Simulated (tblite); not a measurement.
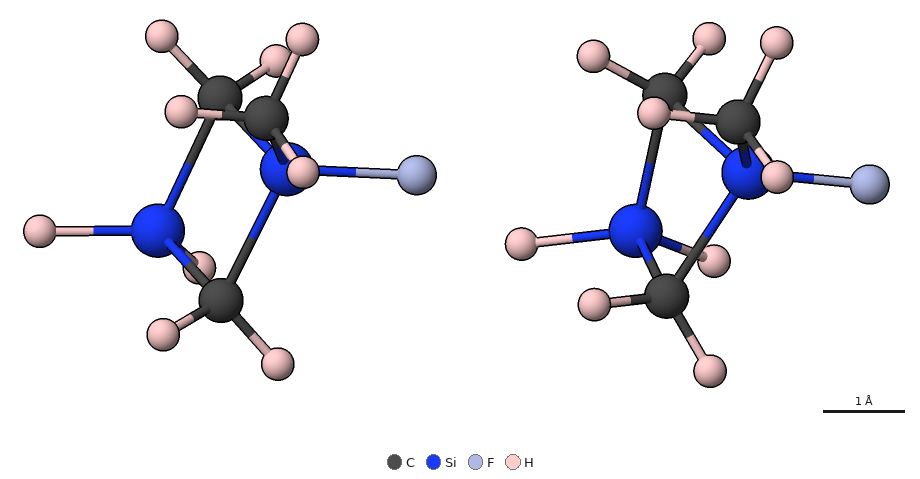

Two geometries of C₃H₉FSi₂, drawn at one scale. One is the start of a relaxation, the other its converged end. Style: ball-and-stick. Shown from a free direction.

All numbers below come from GFN2-xTB geometry optimisation, gas phase in tblite. 

Which of the two is the end point?

The left one is the relaxed one. The atom that moves furthest after the best rigid fit is an H atom (0.71 Å). By element the largest moves are H 0.71 Å, F 0.36 Å, C 0.24 Å, Si 0.22 Å. Some distances before and after: C–Si 1.827 → 1.889 Å, F–Si 1.584 → 1.630 Å, C–Si 1.871 → 1.910 Å, C–Si 1.895 → 1.921 Å. Among the angles between lasting bonds that change: C–Si–C 114.5° → 120.3°, C–Si–F 112.3° → 106.4°, Si–C–Si 85.9° → 91.5°. Among other motions, torsion angles change about C–Si by about 25°, C–Si by about 25°. The energy falls by 31.8 kJ/mol in 73 geometry steps. Cost: 2 s on 1 thread of Intel(R) Xeon(R) Processor @ 2.50GHz (shared host).
